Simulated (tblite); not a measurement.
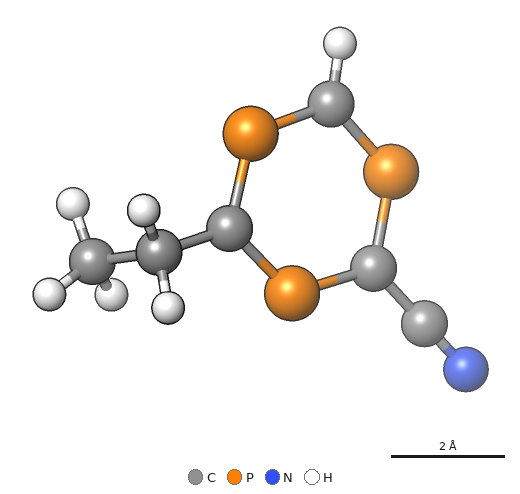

This is the input geometry for a relaxation of C6H6NP3. A ball-and-stick model, seen at a tilt.

All numbers below come from GFN2-xTB geometry optimisation, gas phase in tblite 0.8.0.

```xyz
16

C    -2.6678   -0.0278   -0.6313
C    -1.8604   -0.4055    0.5728
C    -0.4091   -0.0219    0.4565
P     0.1491    1.5320    0.9843
C     1.8048    2.0111    0.8668
P     2.9322    0.9063    0.1528
C     2.4492   -0.6699   -0.4202
C     3.4005   -1.5787   -0.9946
N     4.1714   -2.3328   -1.4568
P     0.7679   -1.0816   -0.2399
H    -2.0936   -0.3485   -1.5328
H    -3.6205   -0.6074   -0.5647
H    -2.8196    1.0690   -0.5904
H    -2.3215    0.0764    1.4568
H    -1.9544   -1.5088    0.6929
H     2.0641    2.9969    1.2363
```

Predict the outcome.

Answer. H13 moves most after the best rigid fit: 0.37 Å. Largest moves by element: H 0.37 Å, N 0.25 Å, C 0.23 Å, P 0.20 Å. Some distances before and after: C1–C2 1.498 → 1.528 Å, C1–H11 1.116 → 1.089 Å, C7–C8 1.436 → 1.410 Å, C8–N9 1.173 → 1.149 Å. Bond angles that change, for instance: P6–C7–P10 116.6° → 134.4°, C5–P6–C7 122.1° → 104.4°, P4–C5–P6 118.3° → 135.8°. Over 56 geometry steps the energy falls by 41.4 kcal/mol. Cost: 0.68 s on 1 thread of Intel(R) Xeon(R) Platinum 8488C, on a shared host.

Final geometry:

```xyz
16

C    -2.5361   -0.0110   -0.6323
C    -1.7673   -0.4661    0.6071
C    -0.3159   -0.0529    0.4979
P     0.0011    1.5603    1.0808
C     1.6795    1.8614    0.7842
P     2.9934    0.9778    0.0962
C     2.2936   -0.5650   -0.3525
C     3.2250   -1.4493   -0.9344
N     3.9818   -2.1715   -1.4090
P     0.6901   -1.2650   -0.2374
H    -2.1098   -0.4638   -1.5264
H    -3.5815   -0.2999   -0.5595
H    -2.4790    1.0720   -0.7349
H    -2.2202   -0.0175    1.4952
H    -1.8438   -1.5535    0.6964
H     1.9815    2.8528    1.1170
```

After the run, drawn alike:

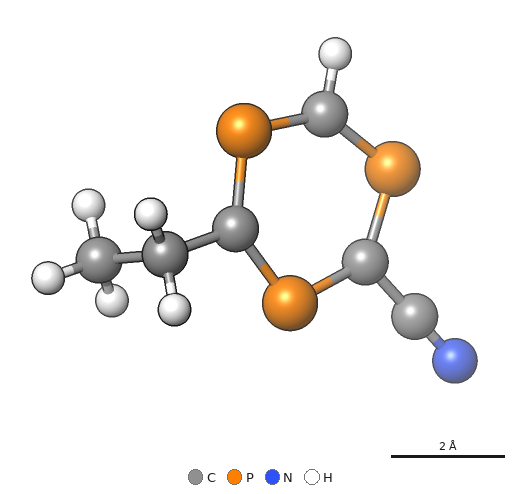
